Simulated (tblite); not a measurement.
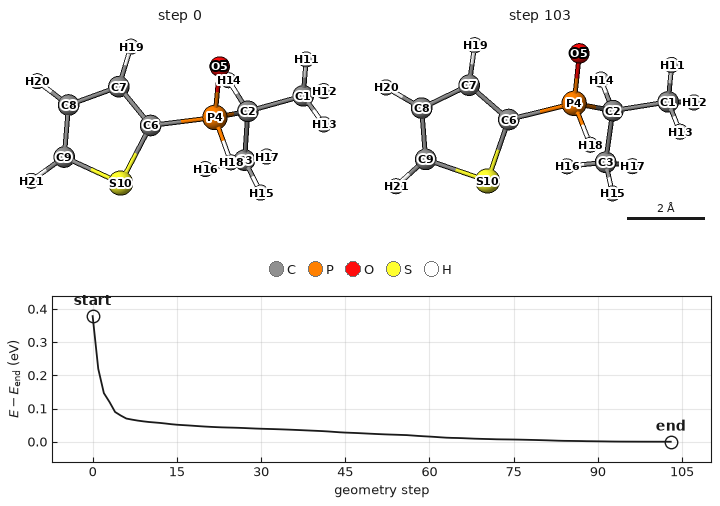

First and last geometry of a relaxation of C$_{7}$H$_{11}$OPS, with the history of the run. A ball-and-stick model, seen at a tilt.

Method: GFN2-xTB geometry optimisation, gas phase (tblite 0.8.0). 

> Read the history and describe the run.

It converged. The largest move after the best rigid fit is that of H19, 0.71 Å. Largest moves by element: H 0.71 Å, S 0.59 Å, O 0.48 Å, P 0.44 Å, C 0.38 Å. Some distances before and after: P4–O5 1.525 → 1.462 Å, P4–C6 1.755 → 1.795 Å, C6–S10 1.695 → 1.732 Å, C8–C9 1.379 → 1.359 Å. Bond angles that change, for instance: C2–P4–H18 109.7° → 102.7°, C2–P4–C6 102.6° → 109.1°, C2–P4–O5 108.1° → 114.1°. Among other motions, torsion angles change about P4–C6 by about 30°. The energy falls by 0.379 eV in 103 geometry steps.

```
step  E − E(0), eV
   0        0.0000
   1       -0.1588
   2       -0.2320
   3       -0.2587
   4       -0.2889
   5       -0.2995
   6       -0.3086
   7       -0.3119
   8       -0.3148
   9       -0.3171
  10       -0.3190
  15       -0.3273
  20       -0.3328
  25       -0.3361
  30       -0.3394
  34       -0.3415
  39       -0.3451
  44       -0.3501
  49       -0.3540
  54       -0.3574
  59       -0.3621
  64       -0.3669
  69       -0.3698
  74       -0.3717
  79       -0.3734
  83       -0.3755
  88       -0.3769
  93       -0.3780
  98       -0.3784
 103       -0.3785
```

The GFN2-xTB geometry optimisation behind this (21 atoms in its input) took 0.83 s of wall time on one thread of Arm Neoverse V2, with a peak memory of 0.18 GiB. The host was shared with other jobs.
